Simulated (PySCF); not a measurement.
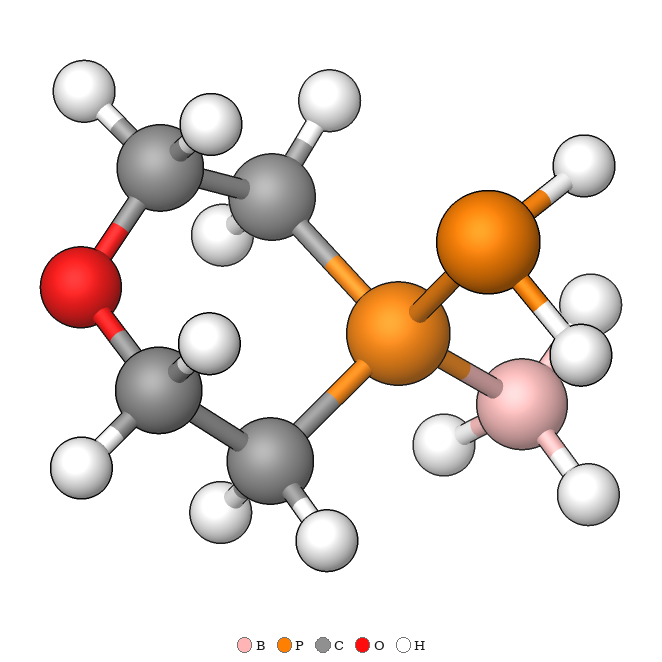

Computed geometry: GFN2-xTB optimisation. No frequency run is at hand to confirm it as a minimum. Level of theory: PBE0/pcSseg-1, gas phase (PySCF 2.14.0).

Computed properties:

The species is C4H13BOP2 (`[BH3-][P+]1(P)CCOCC1`).
- dipole moment: 3.66 D
- HOMO energy (Kohn–Sham orbital): −7.50 eV
- LUMO energy (Kohn–Sham orbital): −0.33 eV
- HOMO–LUMO gap: 7.17 eV

The geometry is semi-empirical. Around B, P such bond lengths and angles can be off by a tenth of an ångström or more and by several degrees, and values that hang on the shape move with them.

The PBE0/pcSseg-1 NMR shielding run behind this (21 atoms in its input) took 51 s of wall time on one thread (processor not recorded).
